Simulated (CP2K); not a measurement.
# CH5AlO2 (SMILES C[Al](O)O): PM6

What is the vertical singlet–triplet gap of CH5AlO2 at PM6? 

Program for the calculation: CP2K 2026.2.

7 further runs of the same task are left out: 6 that didn't finish, 1 set aside as unsound or not needed.

**1. The system as given**

The species is CH5AlO2 (9 atoms), meant as a singlet with charge 0. SMILES: `C[Al](O)O`. The coordinates come from a PBE0-D4/def2-TZVP relaxation. This is one conformer, not always the lowest.

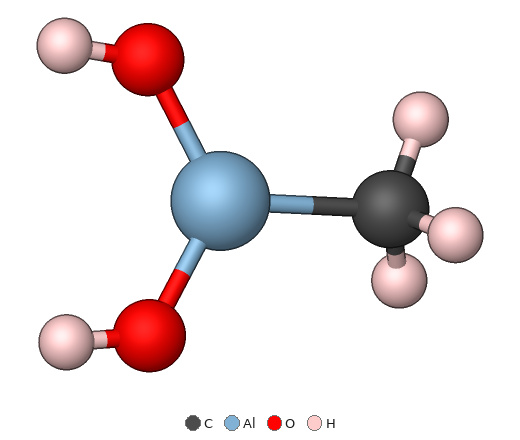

Viewed from a chosen angle; carbon dark grey, aluminium light blue, oxygen red, hydrogen pink.

**2. The energy at PM6**

Input file mol.inp:

```
&FORCE_EVAL
 METHOD QS
 &DFT
  &QS
   METHOD PM6
   EPS_DEFAULT 1.0E-10
   &SE
    &COULOMB
     CUTOFF [angstrom] 50
     RC_RANGE [angstrom] 0
    &END COULOMB
    &EXCHANGE
     CUTOFF [angstrom] 50
     RC_RANGE [angstrom] 0
    &END EXCHANGE
   &END SE
  &END QS
  &POISSON
   PERIODIC NONE
   POISSON_SOLVER ANALYTIC
  &END POISSON
  &SCF
   SCF_GUESS ATOMIC
   EPS_SCF 1.0E-06
   MAX_SCF 150
   ADDED_MOS 4
   &DIAGONALIZATION
    ALGORITHM STANDARD
   &END DIAGONALIZATION
   &MIXING
    METHOD DIRECT_P_MIXING
    ALPHA 0.4
   &END MIXING
  &END SCF
  &PRINT
   &MOMENTS
    PERIODIC F
    REFERENCE COM
    MAX_MOMENT 1
   &END MOMENTS
   &MO ON
    ENERGIES T
    OCCUPATION_NUMBERS T
    NDIGITS 6
    &EACH
     QS_SCF 0
    &END EACH
    ADD_LAST NUMERIC
   &END MO
   &HIRSHFELD OFF
   &END HIRSHFELD
  &END PRINT
 &END DFT
 &SUBSYS
  &CELL
   ABC 10 12.3 12.4
   PERIODIC NONE
  &END CELL
  &COORD
   SCALED T
   C    0.49427950   0.61294512   0.40159919
   Al   0.49666150   0.49808902   0.50802823
   O    0.59256450   0.38671016   0.48445161
   O    0.40341650   0.51202073   0.62161774
   H    0.47409350   0.58063049   0.32109839
   H    0.41872550   0.67422073   0.42017581
   H    0.59137450   0.65370772   0.39751774
   H    0.60162350   0.32577927   0.53155161
   H    0.39837650   0.46033780   0.67890161
  &END COORD
 &END SUBSYS
&END FORCE_EVAL

&GLOBAL
 PROJECT mol
 RUN_TYPE ENERGY
 PRINT_LEVEL MEDIUM
&END GLOBAL
```

The run is started by

```bash
$ OMP_NUM_THREADS=1 cp2k.psmp mol.inp > mol.out
```

Standard output:

```text
CP2K| version string:                                       CP2K version 2026.2
[...]
 GLOBAL| Method name                                                        CP2K
[...]
 GLOBAL| Run type                                                         ENERGY
[...]
                             - Atoms:                                          9
[...]
                             - Spherical basis functions:                     26
[...]
 Number of electrons:                                                         24
[...]
     1 P_Mix/Diag. 0.40E+00    0.0     0.74169150       -24.3362983945 -2.43E+01
[...]
    15 DIIS/Diag.  0.24E-06    0.0     0.00000046       -30.4013563549 -3.45E-12
  *** SCF run converged in    15 steps ***
  Core-core repulsion energy [eV]:                           1269.23706095621219
  Core Hamiltonian energy [eV]:                             -1422.56392601661537
  Two-electron integral energy [eV]:                        -1347.87222494531443
  Electronic energy [eV]:                                   -2096.50003848927236
  Total energy [eV]:                                         -827.26297753306051
  Atomic reference energy [eV]:                               821.07256141911489
  Heat of formation [kcal/mol]:                              -142.75439820540467
[...]
 SE_DIPOLE| Moment [Debye]         -0.06776021       1.13968778      -1.05697052
 SE_DIPOLE| Derivative [a.u.]       0.00000000       0.00000000       0.00000000
 ENERGY| Total FORCE_EVAL ( QS ) energy [hartree]            -30.401356354897040
[...]
```

Run time: 1.4 s. Hardware: 1 thread of Intel Xeon at 2.70GHz, shared host; peak memory 0.19 GiB.

**3. The triplet at the same level**

Input file calc.inp:

```
&GLOBAL
  PROJECT calc
  RUN_TYPE ENERGY
  PRINT_LEVEL MEDIUM
&END GLOBAL

&FORCE_EVAL
  METHOD QS
  &DFT
    MULTIPLICITY 3
    UNRESTRICTED_KOHN_SHAM T
    ! Quickstep
    &QS
      METHOD PM6
      EPS_DEFAULT 1.0E-10
      &SE
        &COULOMB
          CUTOFF [angstrom] 50
          RC_RANGE [angstrom] 0
        &END COULOMB
        &EXCHANGE
          CUTOFF [angstrom] 50
          RC_RANGE [angstrom] 0
        &END EXCHANGE
      &END SE
    &END QS
    ! isolated system
    &POISSON
      PERIODIC NONE
      POISSON_SOLVER ANALYTIC
    &END POISSON
    &SCF
      SCF_GUESS ATOMIC
      EPS_SCF 1.0E-06
      MAX_SCF 150
      ADDED_MOS 4
      &DIAGONALIZATION
        ALGORITHM STANDARD
      &END DIAGONALIZATION
      &MIXING
        METHOD DIRECT_P_MIXING
        ALPHA 0.4
      &END MIXING
    &END SCF
    &PRINT
      &MOMENTS
        PERIODIC F
        REFERENCE COM
        MAX_MOMENT 1
      &END MOMENTS
      &MO ON
        ENERGIES T
        OCCUPATION_NUMBERS T
        NDIGITS 6
        &EACH
          QS_SCF 0
        &END EACH
        ADD_LAST NUMERIC
      &END MO
      &HIRSHFELD OFF
      &END HIRSHFELD
    &END PRINT
  &END DFT
  ! structure
  &SUBSYS
    &CELL
      ABC 10 12.3 12.4
      PERIODIC NONE
    &END CELL
    &COORD
      SCALED T
      C    0.49427950   0.61294512   0.40159919
      Al   0.49666150   0.49808902   0.50802823
      O    0.59256450   0.38671016   0.48445161
      O    0.40341650   0.51202073   0.62161774
      H    0.47409350   0.58063049   0.32109839
      H    0.41872550   0.67422073   0.42017581
      H    0.59137450   0.65370772   0.39751774
      H    0.60162350   0.32577927   0.53155161
      H    0.39837650   0.46033780   0.67890161
    &END COORD
  &END SUBSYS
&END FORCE_EVAL
```

The run is started by

```bash
$ OMP_NUM_THREADS=1 cp2k.psmp calc.inp > calc.out
```

Standard output:

```text
CP2K| version string:                                       CP2K version 2026.2
[...]
 GLOBAL| Method name                                                        CP2K
[...]
 GLOBAL| Run type                                                         ENERGY
[...]
                             - Atoms:                                          9
[...]
                             - Spherical basis functions:                     26
[...]
 Number of electrons:                                                         13
[...]
     1 P_Mix/Diag. 0.40E+00    0.0     0.42954460       -24.3362983945 -2.43E+01
[...]
    30 DIIS/Diag.  0.33E-06    0.0     0.00000082       -30.1431394456 -2.45E-12
  *** SCF run converged in    30 steps ***
  Core-core repulsion energy [eV]:                           1269.23706095621219
  Core Hamiltonian energy [eV]:                             -1410.43026363584158
  Two-electron integral energy [eV]:                        -1358.08667083353635
  Electronic energy [eV]:                                   -2089.47359905260964
  Total energy [eV]:                                         -820.23653809639757
  Atomic reference energy [eV]:                               821.07256141911489
  Heat of formation [kcal/mol]:                                19.27915734958996
[...]
 SE_DIPOLE| Moment [Debye]         -0.04596203      -1.72702318       1.59990888
 SE_DIPOLE| Derivative [a.u.]       0.00000000       0.00000000       0.00000000
 ENERGY| Total FORCE_EVAL ( QS ) energy [hartree]            -30.143139445617361
[...]
```

Wall time 1.4 s (1 thread of Intel Xeon at 2.70GHz, shared host); peak memory 0.19 GiB.

**4. Results**

Level: PM6.

```
                                        quantity            value
                           singlet: total energy     -30.40136 Eh
                          singlet: dipole moment           1.56 D
                            singlet: HOMO energy        -11.51 eV
                            singlet: LUMO energy          2.42 eV
                          singlet: HOMO–LUMO gap         13.94 eV
                      singlet: heat of formation  -142.8 kcal/mol
                           triplet: total energy     -30.14314 Eh
                          triplet: dipole moment           2.35 D
     triplet: HOMO energy (highest over α and β)         -4.54 eV
      triplet: LUMO energy (lowest over α and β)         -4.28 eV
                      triplet: heat of formation    19.3 kcal/mol
vertical energy of the triplet above the singlet         7.026 eV
```

In words: At this shape the triplet lies 7.03 eV (678 kJ/mol) above the singlet.
